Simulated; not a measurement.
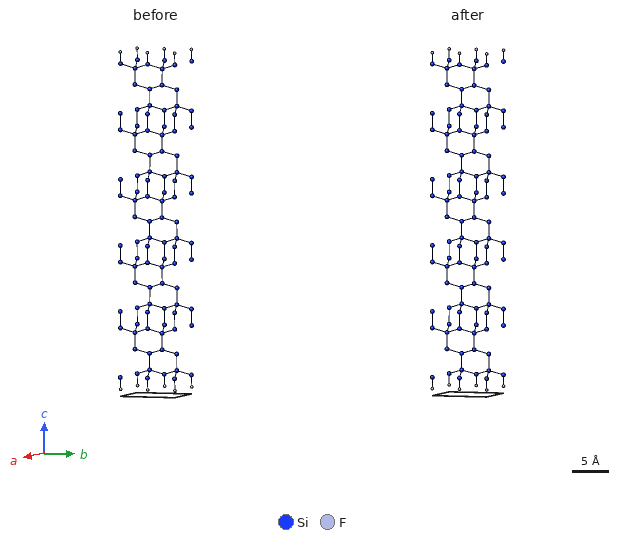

The structure of a slab of composition Si₃₀F₂ before (left) and after (right) a relaxation, at one scale.

The picture is a ball-and-stick view of the 1 × 2 repeat of the cell, outlined in the plane, without the vacuum, seen from a free direction.

The calculation used DFT, PBEsol, PAW, plane waves.

Input file:
```yaml
crystal:
  lattice:
    - [2.716395, -2.716395, 0.000000]
    - [0.000000, 2.716395, -2.716395]
    - [34.754679, 34.754679, 34.754679]
  atoms:
    - { symbol: Si, position: [0.998212, 0.005463, 0.871348] }
    - { symbol: Si, position: [0.000180, 0.004791, 0.246098] }
    - { symbol: Si, position: [0.996409, 0.997472, 0.402018] }
    - { symbol: Si, position: [0.005643, 0.001872, 0.559026] }
    - { symbol: Si, position: [0.010159, 0.004756, 0.714773] }
    - { symbol: Si, position: [0.997102, 0.994121, 0.129179] }
    - { symbol: Si, position: [0.002541, 0.999515, 0.285192] }
    - { symbol: Si, position: [0.007984, 0.003523, 0.441205] }
    - { symbol: Si, position: [0.001555, 0.005280, 0.597365] }
    - { symbol: Si, position: [0.007916, 0.002917, 0.753954] }
    - { symbol: Si, position: [0.319673, 0.655507, 0.141958] }
    - { symbol: Si, position: [0.340813, 0.670209, 0.297920] }
    - { symbol: Si, position: [0.344598, 0.671913, 0.454749] }
    - { symbol: Si, position: [0.339965, 0.671466, 0.610742] }
    - { symbol: Si, position: [0.342188, 0.672590, 0.767321] }
    - { symbol: Si, position: [0.337716, 0.662517, 0.181299] }
    - { symbol: Si, position: [0.333753, 0.673816, 0.337438] }
    - { symbol: Si, position: [0.332670, 0.661828, 0.493431] }
    - { symbol: Si, position: [0.333361, 0.672863, 0.650293] }
    - { symbol: Si, position: [0.323112, 0.660077, 0.806236] }
    - { symbol: Si, position: [0.665604, 0.330514, 0.193677] }
    - { symbol: Si, position: [0.668554, 0.337224, 0.350778] }
    - { symbol: Si, position: [0.673104, 0.328403, 0.506478] }
    - { symbol: Si, position: [0.674590, 0.328206, 0.662983] }
    - { symbol: Si, position: [0.670539, 0.329513, 0.819559] }
    - { symbol: Si, position: [0.671081, 0.331711, 0.232804] }
    - { symbol: Si, position: [0.674785, 0.332577, 0.389532] }
    - { symbol: Si, position: [0.663788, 0.329029, 0.545512] }
    - { symbol: Si, position: [0.670856, 0.332086, 0.701700] }
    - { symbol: Si, position: [0.666199, 0.336034, 0.857683] }
    - { symbol: F, position: [0.009072, 0.001022, 0.899004] }
    - { symbol: F, position: [0.991310, 0.005056, 0.101039] }
kpoints:
  mp_grid: { grid: [6, 6, 1] }
hamiltonian:
  xc: pbesol
scf:
  occupations: { method: fermi_dirac, width: 0.01 }
relax:
  f_tol: 0.03
  max_steps: 80
  escape_saddle: false
  adjacent_minimum: "off"
output:
  forces: true
  eigenvalues: true
  populations: true
```

Command:
```bash
dft run in.yaml --threads 8 --pin off --max-ram 118750MiB --runs-dir r --events-out ev --progress --plain --backend cuda --devices 0, --max-vram 170GiB
```

> What changed between the two?

The energy falls by 0.327 eV per cell of the calculation in 4 geometry steps. Largest force component: 1.5 eV/Å at the start, 0.0074 eV/Å at the end. F32 moves most relative to the structure's centre: 0.12 Å at 27° to the normal (+c side). Largest moves by element: F 0.12 Å, Si 0.06 Å. The cell doesn't change. Some distances before and after: Si6–F32 1.695 → 1.612 Å, Si25–Si30 2.295 → 2.354 Å, Si19–Si24 2.406 → 2.352 Å, Si1–F31 1.666 → 1.612 Å. Among the angles between lasting bonds that change: Si30–Si1–F31 112.2° → 108.8°, Si11–Si6–F32 111.2° → 108.8°, Si10–Si15–Si20 111.5° → 109.4°. The run took 5.2 s on 1 × NVIDIA GB200 with 8 threads of Arm Neoverse-V2, peak memory 1.9 GiB.
